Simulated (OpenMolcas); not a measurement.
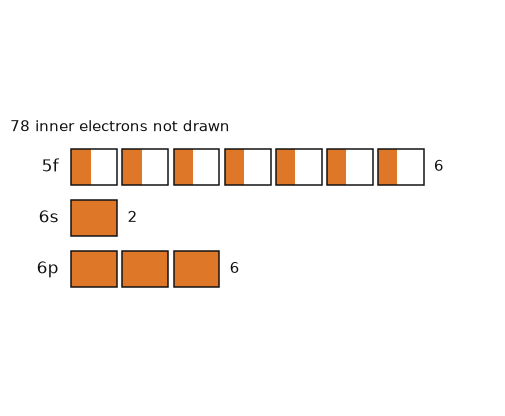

Fig. 1: The outer shells of the leading configuration of the lowest level: a box for each of the 2l + 1 orbitals, shaded by the share of the shell that is filled, with the electron count at the right.

Multiconfigurational calculation: Cm⁴⁺ complex (part 1 of 2)

System: Cm⁴⁺ with 4 ligands (F; tetrahedron, 2.03 Å), with no charges around it.
Method: state-averaged CASSCF, active space 6 electrons in the shell 5f, basis ANO-RCC-VDZP on the metal and ANO-RCC-VDZP on the ligands, DKH2 scalar Hamiltonian, spin-orbit coupling by RASSI with atomic mean-field integrals (OpenMolcas).

Results in brief:

```tsv
quantity	value
outcome	converged
energy of the lowest spin-free term	−31589.64817 hartree
energy of the lowest spin-orbit level	−31589.70899 hartree
largest spread among components of a term	0.0 cm⁻¹
hardware	1 thread of Arm Neoverse V1, 24 GiB of memory available, shared host
wall time	3.2 min
peak memory	1 GiB
```

Remarks:

Without dynamic correlation the splittings between terms come out too large, often by 20 to 50 %. Limits: high states of lower spin cut, order of 5f levels may be wrong; covalent bonds, ligand orbitals missing from the active space; distances are set from ionic radii, not optimised; spin-free states above about 40,000 cm⁻¹ are left out of the spin-orbit step.

Input:
```
&GATEWAY
Coord
5

Cm 0.0 0.0 0.0
F 1.172021 1.172021 1.172021
F 1.172021 -1.172021 -1.172021
F -1.172021 1.172021 -1.172021
F -1.172021 -1.172021 1.172021
Basis=Cm.ANO-RCC-VDZP,F.ANO-RCC-VDZP
Group=NoSym
NoMove
AngMom=0.0 0.0 0.0
AMFI
RICD
&SEWARD
&RASSCF
FileOrb=start.orb
Symmetry=1
Spin=7
nActEl=6 0 0
Inactive=63
Ras2=7
CIRoot=7 7 1
SDav=7
CIMx=300
Iter=150 100
PrWF=0.3
OrbListing=Nothing
MaxOrb=0
LevShft=1.0
>>> COPY $Project.JobIph JOB001
&RASSCF
FileOrb=start.orb
Symmetry=1
Spin=5
nActEl=6 0 0
Inactive=63
Ras2=7
CIRoot=140 140 1
SDav=140
CIMx=300
Iter=150 100
PrWF=0.3
OrbListing=Nothing
MaxOrb=0
CIOnly
LevShft=1.0
>>> COPY $Project.JobIph JOB002
&RASSCF
FileOrb=start.orb
Symmetry=1
Spin=3
nActEl=6 0 0
Inactive=63
Ras2=7
CIRoot=162 162 1
SDav=588
CIMx=300
Iter=150 100
PrWF=0.3
OrbListing=Nothing
MaxOrb=0
CIOnly
LevShft=1.0
>>> COPY $Project.JobIph JOB003
&RASSCF
FileOrb=start.orb
Symmetry=1
Spin=1
nActEl=6 0 0
Inactive=63
Ras2=7
CIRoot=162 162 1
SDav=490
CIMx=300
Iter=150 100
PrWF=0.3
OrbListing=Nothing
MaxOrb=0
CIOnly
LevShft=1.0
>>> COPY $Project.JobIph JOB004
&RASSI
NrOfJobIphs=3 7 88 73
1 2 3 4 5 6 7
1 2 3 4 5 6 7 8 9 10 11 12 13 14 15 16 17 18 19 20 21 22 23 24 25 26 27
28 29 30 31 32 33 34 35 36 37 38 39 40 41 42 43 44 45 46 47 48 49 50 51
52 53 54 55 56 57 58 59 60 61 62 63 64 65 66 67 68 69 70 71 72 73 74 75
76 77 78 79 80 81 82 83 84 85 86 87 88
1 2 3 4 5 6 7 8 9 10 11 12 13 14 15 16 17 18 19 20 21 22 23 24 25 26 27
28 29 30 31 32 33 34 35 36 37 38 39 40 41 42 43 44 45 46 47 48 49 50 51
52 53 54 55 56 57 58 59 60 61 62 63 64 65 66 67 68 69 70 71 72 73
IphNames
JOB001
JOB002
JOB003
EJob
SpinOrbit
DIPRint=1.0
SOCoupling=1000.0
Subsets=2
Property=9
'ANGMOM' 1 'ANGMOM' 2 'ANGMOM' 3 'MLTPL  1' 1 'MLTPL  1' 2 'MLTPL  1' 3
'AMFI' 1 'AMFI' 2 'AMFI' 3
SOProperty=3
'ANGMOM' 1 'ANGMOM' 2 'ANGMOM' 3
```

The file start.orb holds starting orbitals from an earlier step. A driver script formed the levels outside the program, from RASSI's spin-orbit matrix and the active-space energies, averaged over the components of each term or state.

Command:
```bash
OMP_NUM_THREADS=1 MOLCAS_MEM=2457 MOLCAS_PROJECT=a pymolcas a.inp > a.log  # once for each step of the input, in one work folder
```

Log (extracts):
```
--- SEWARD ---
Basis set label: CM.ANO-RCC...8S7P5D3F1G.

      Electronic valence basis set:
      ------------------
      Associated Effective Charge  96.000000 au
      Associated Actual Charge     96.000000 au
      Nuclear Model: Point charge

      Shell  nPrim  nBasis  Cartesian Spherical Contaminant
         s      26       8        X
         p      23       7        X
         d      17       5                 X
         f      13       3                 X
         g       5       1                 X
                  Relativistic Douglas-Kroll-Hess integrals:
                    - DKH order of Hamiltonian: 2
                    - DKH order of Properties : 0
                  Atomic mean-field integrals
--- RASSCF ---
Wave function specifications:
      -----------------------------

      Number of closed shell electrons         126
      Number of electrons in active shells       6
      Max number of holes in RAS1 space          0
      Max nr of electrons in RAS3 space          0
      Number of inactive orbitals               63
      Number of active orbitals                  7
      Number of secondary orbitals              70
      Spin quantum number                      3.0
      State symmetry                             1
Orbital specifications:
      -----------------------

      Symmetry species                           1
                                                 a
      Frozen orbitals                            0
      Inactive orbitals                         63
      Active orbitals                            7
      RAS1 orbitals                              0
      RAS2 orbitals                              7
      RAS3 orbitals                              0
      Secondary orbitals                        70
      Deleted orbitals                           0
      Number of basis functions                140
      Number of CSFs                             7
      Number of root(s) required                 7
      Iter CI   SX   CI       RASSCF       Energy    max ROT     max BLB   max BLB  Level Ln srch  Step   QN
          iter iter root      energy       change     param      element    value   shift minimum  type update
 Nr of preliminary CI iterations:   1
      Total energies have been shifted. Add               -31000.00 au
        1   1    9    0  -588.64525180    0.00E+00  -5.35E-02   40  92 1  3.50E-01*  1.28   0.00    SX    NO
        2   1   10    0  -589.42619961   -7.81E-01*  2.85E-02   40  92 1  1.02E-01*  0.83   0.00    SX    NO
        3   1   10    0  -589.58268163   -1.56E-01*  1.45E-02   45 105 1  5.42E-02*  0.69   0.00    SX    NO
        4   1   10    0  -589.62217360   -3.95E-02*  9.86E-03   53  80 1  2.33E-02*  0.66   0.00    SX    NO
        5   1    9    0  -589.63299733   -1.08E-02*  9.14E-03   53  80 1  1.15E-02*  0.64   2.03    LS   YES
        6   1    9    0  -589.63676214   -3.76E-03*  3.33E-03   42  94 1 -6.49E-03*  0.63   1.11    QN   YES
        7   1    8    0  -589.63718436   -4.22E-04*  1.88E-03   60 132 1 -2.79E-03*  0.63   1.46    QN   YES
        8   1    8    0  -589.63729015   -1.06E-04*  2.86E-04   39 100 1  1.28E-03*  0.63   1.12    QN   YES
        9   1    7    0  -589.63730119   -1.10E-05*  2.74E-04   41  93 1  4.91E-04*  0.63   1.38    QN   YES
       10   1    7    0  -589.63730460   -3.41E-06* -5.82E-05   42  94 1  1.39E-04*  0.63   1.20    QN   YES
       11   1    6    0  -589.63730510   -5.02E-07*  2.67E-05   39 100 1 -1.14E-04*  0.63   1.28    QN   YES
       12   1    6    0  -589.63730519   -8.50E-08* -2.38E-05   41  93 1 -2.95E-05   0.63   1.23    QN   YES
       13   1    5    0  -589.63730520   -1.04E-08* -9.70E-06   42  94 1 -1.27E-05   0.63   1.24    QN   YES
       14   1    4    0  -589.63730520   -9.68E-10   2.11E-06   39 100 1  4.21E-06   0.63   2.50    QN   YES
      Convergence after 14 iterations
       15   1    4    0  -589.63730520    3.64E-12   2.11E-06   40  92 1  9.91E-07   0.63   2.50    QN   YES
      Natural orbitals and occupation numbers for root  1
      sym 1:   1.000000   0.000000   1.000000   1.000000   1.000000   1.000000   1.000000
      Natural orbitals and occupation numbers for root  2
      sym 1:   1.000000   1.000000   0.000000   1.000000   1.000000   1.000000   1.000000
      Natural orbitals and occupation numbers for root  3
      sym 1:   1.000000   0.000000   1.000000   1.000000   1.000000   1.000000   1.000000
::    RASSCF root number  1 Total energy: -31589.64817374
::    RASSCF root number  2 Total energy: -31589.63671321
::    RASSCF root number  3 Total energy: -31589.63671321
::    RASSCF root number  4 Total energy: -31589.63671321
::    RASSCF root number  5 Total energy: -31589.63427434
::    RASSCF root number  6 Total energy: -31589.63427434
::    RASSCF root number  7 Total energy: -31589.63427434
--- RASSCF ---
Wave function specifications:
      -----------------------------

      Number of closed shell electrons         126
      Number of electrons in active shells       6
      Max number of holes in RAS1 space          0
      Max nr of electrons in RAS3 space          0
      Number of inactive orbitals               63
      Number of active orbitals                  7
      Number of secondary orbitals              70
      Spin quantum number                      2.0
      State symmetry                             1
Orbital specifications:
      -----------------------

      Symmetry species                           1
                                                 a
      Frozen orbitals                            0
      Inactive orbitals                         63
      Active orbitals                            7
      RAS1 orbitals                              0
      RAS2 orbitals                              7
      RAS3 orbitals                              0
      Secondary orbitals                        70
      Deleted orbitals                           0
      Number of basis functions                140
      Number of CSFs                           140
      Number of root(s) required               140
      Iter CI   SX   CI       RASSCF       Energy    max ROT     max BLB   max BLB  Level Ln srch  Step   QN
          iter iter root      energy       change     param      element    value   shift minimum  type update
 Nr of preliminary CI iterations:   1
        1   1    0    0-31589.46707570    0.00E+00   0.00E+00   67  88 1 -1.22E-02*  0.00   0.00    SX    NO
      Natural orbitals and occupation numbers for root  1
      sym 1:   0.649381   0.832801   0.957870   0.957218   0.898039   0.883309   0.821381
      Natural orbitals and occupation numbers for root  2
      sym 1:   0.950574   0.649381   0.897085   0.818158   0.825003   0.908394   0.951405
      Natural orbitals and occupation numbers for root  3
      sym 1:   0.960887   0.639830   0.830784   0.932092   0.959523   0.856084   0.820800
::    RASSCF root number  1 Total energy: -31589.55142129
::    RASSCF root number  2 Total energy: -31589.55142129
::    RASSCF root number  3 Total energy: -31589.54944054
::    RASSCF root number  4 Total energy: -31589.54944054
::    RASSCF root number  5 Total energy: -31589.54944054
::    RASSCF root number  6 Total energy: -31589.54579199
::    RASSCF root number  7 Total energy: -31589.54579199
::    RASSCF root number  8 Total energy: -31589.54561929
::    RASSCF root number  9 Total energy: -31589.54561929
::    RASSCF root number 10 Total energy: -31589.54561929
::    RASSCF root number 11 Total energy: -31589.54523949
::    RASSCF root number 12 Total energy: -31589.53770726
::    RASSCF root number 13 Total energy: -31589.53770726
::    RASSCF root number 14 Total energy: -31589.53770726
::    RASSCF root number 15 Total energy: -31589.53730301
::    RASSCF root number 16 Total energy: -31589.53730301
::    RASSCF root number 17 Total energy: -31589.53730301
::    RASSCF root number 18 Total energy: -31589.53620421
::    RASSCF root number 19 Total energy: -31589.53620421
::    RASSCF root number 20 Total energy: -31589.53620421
::    RASSCF root number 21 Total energy: -31589.53495951
::    RASSCF root number 22 Total energy: -31589.53495951
::    RASSCF root number 23 Total energy: -31589.53447446
::    RASSCF root number 24 Total energy: -31589.53447446
::    RASSCF root number 25 Total energy: -31589.53447446
::    RASSCF root number 26 Total energy: -31589.53314585
::    RASSCF root number 27 Total energy: -31589.53314585
::    RASSCF root number 28 Total energy: -31589.53215133
::    RASSCF root number 29 Total energy: -31589.53215133
::    RASSCF root number 30 Total energy: -31589.53215133
--- RASSCF ---
Wave function specifications:
      -----------------------------

      Number of closed shell electrons         126
      Number of electrons in active shells       6
      Max number of holes in RAS1 space          0
      Max nr of electrons in RAS3 space          0
      Number of inactive orbitals               63
      Number of active orbitals                  7
      Number of secondary orbitals              70
      Spin quantum number                      1.0
      State symmetry                             1
Orbital specifications:
      -----------------------

      Symmetry species                           1
                                                 a
      Frozen orbitals                            0
      Inactive orbitals                         63
      Active orbitals                            7
      RAS1 orbitals                              0
      RAS2 orbitals                              7
      RAS3 orbitals                              0
      Secondary orbitals                        70
      Deleted orbitals                           0
      Number of basis functions                140
      Number of CSFs                           588
      Number of root(s) required               162
      Iter CI   SX   CI       RASSCF       Energy    max ROT     max BLB   max BLB  Level Ln srch  Step   QN
          iter iter root      energy       change     param      element    value   shift minimum  type update
 Nr of preliminary CI iterations:   1
        1   1    0    0-31589.45841672    0.00E+00   0.00E+00   67  88 1 -1.49E-02*  0.00   0.00    SX    NO
      Natural orbitals and occupation numbers for root  1
      sym 1:   1.052348   0.248500   0.934316   1.052300   0.880845   0.934178   0.897512
      Natural orbitals and occupation numbers for root  2
      sym 1:   1.049571   0.247823   0.899320   1.048239   0.937750   0.932849   0.884448
      Natural orbitals and occupation numbers for root  3
      sym 1:   0.932863   0.247811   1.049523   0.884514   1.048165   0.899350   0.937773
::    RASSCF root number  1 Total energy: -31589.47988255
::    RASSCF root number  2 Total energy: -31589.47988255
::    RASSCF root number  3 Total energy: -31589.47988255
::    RASSCF root number  4 Total energy: -31589.47911077
::    RASSCF root number  5 Total energy: -31589.47911077
::    RASSCF root number  6 Total energy: -31589.47891036
::    RASSCF root number  7 Total energy: -31589.47891036
::    RASSCF root number  8 Total energy: -31589.47891036
::    RASSCF root number  9 Total energy: -31589.47854857
::    RASSCF root number 10 Total energy: -31589.47830719
::    RASSCF root number 11 Total energy: -31589.47830719
::    RASSCF root number 12 Total energy: -31589.47830719
::    RASSCF root number 13 Total energy: -31589.47717922
::    RASSCF root number 14 Total energy: -31589.47717922
::    RASSCF root number 15 Total energy: -31589.47717922
::    RASSCF root number 16 Total energy: -31589.47479887
::    RASSCF root number 17 Total energy: -31589.47479887
::    RASSCF root number 18 Total energy: -31589.47479887
::    RASSCF root number 19 Total energy: -31589.47438389
::    RASSCF root number 20 Total energy: -31589.47438389
::    RASSCF root number 21 Total energy: -31589.47349074
::    RASSCF root number 22 Total energy: -31589.47349074
::    RASSCF root number 23 Total energy: -31589.47349074
::    RASSCF root number 24 Total energy: -31589.47322722
::    RASSCF root number 25 Total energy: -31589.47322722
::    RASSCF root number 26 Total energy: -31589.47322722
::    RASSCF root number 27 Total energy: -31589.47301923
::    RASSCF root number 28 Total energy: -31589.47301923
::    RASSCF root number 29 Total energy: -31589.47301923
::    RASSCF root number 30 Total energy: -31589.47293097
--- RASSCF ---
Wave function specifications:
      -----------------------------

      Number of closed shell electrons         126
      Number of electrons in active shells       6
      Max number of holes in RAS1 space          0
      Max nr of electrons in RAS3 space          0
      Number of inactive orbitals               63
      Number of active orbitals                  7
      Number of secondary orbitals              70
      Spin quantum number                      0.0
      State symmetry                             1
Orbital specifications:
      -----------------------

      Symmetry species                           1
                                                 a
      Frozen orbitals                            0
      Inactive orbitals                         63
      Active orbitals                            7
      RAS1 orbitals                              0
      RAS2 orbitals                              7
      RAS3 orbitals                              0
      Secondary orbitals                        70
      Deleted orbitals                           0
      Number of basis functions                140
      Number of CSFs                           490
      Number of root(s) required               162
      Iter CI   SX   CI       RASSCF       Energy    max ROT     max BLB   max BLB  Level Ln srch  Step   QN
          iter iter root      energy       change     param      element    value   shift minimum  type update
 Nr of preliminary CI iterations:   1
        1   1    0    0-31589.41762823    0.00E+00   0.00E+00   67  88 1 -1.75E-02*  0.00   0.00    SX    NO
      Natural orbitals and occupation numbers for root  1
      sym 1:   1.027426   0.216418   1.027426   0.900435   0.900435   1.027426   0.900435
      Natural orbitals and occupation numbers for root  2
      sym 1:   1.018560   0.145637   1.038231   0.869191   0.946914   0.988761   0.992707
      Natural orbitals and occupation numbers for root  3
      sym 1:   0.938351   0.136738   1.036887   0.974890   1.026790   0.984939   0.901406
::    RASSCF root number  1 Total energy: -31589.44758198
::    RASSCF root number  2 Total energy: -31589.44751789
::    RASSCF root number  3 Total energy: -31589.44751789
::    RASSCF root number  4 Total energy: -31589.44751789
::    RASSCF root number  5 Total energy: -31589.44747013
::    RASSCF root number  6 Total energy: -31589.44747013
::    RASSCF root number  7 Total energy: -31589.44747013
::    RASSCF root number  8 Total energy: -31589.44744590
::    RASSCF root number  9 Total energy: -31589.44443220
::    RASSCF root number 10 Total energy: -31589.44256974
::    RASSCF root number 11 Total energy: -31589.44256974
::    RASSCF root number 12 Total energy: -31589.44242364
::    RASSCF root number 13 Total energy: -31589.44242364
::    RASSCF root number 14 Total energy: -31589.44242364
::    RASSCF root number 15 Total energy: -31589.44237841
::    RASSCF root number 16 Total energy: -31589.44237841
::    RASSCF root number 17 Total energy: -31589.44237841
::    RASSCF root number 18 Total energy: -31589.44220394
::    RASSCF root number 19 Total energy: -31589.44220394
::    RASSCF root number 20 Total energy: -31589.44220394
::    RASSCF root number 21 Total energy: -31589.44205094
::    RASSCF root number 22 Total energy: -31589.44148860
::    RASSCF root number 23 Total energy: -31589.44148860
::    RASSCF root number 24 Total energy: -31589.44148860
::    RASSCF root number 25 Total energy: -31589.44130843
::    RASSCF root number 26 Total energy: -31589.44130843
::    RASSCF root number 27 Total energy: -31589.44014527
::    RASSCF root number 28 Total energy: -31589.44014527
::    RASSCF root number 29 Total energy: -31589.44014527
::    RASSCF root number 30 Total energy: -31589.43955226
```

(Continued in part 2.)
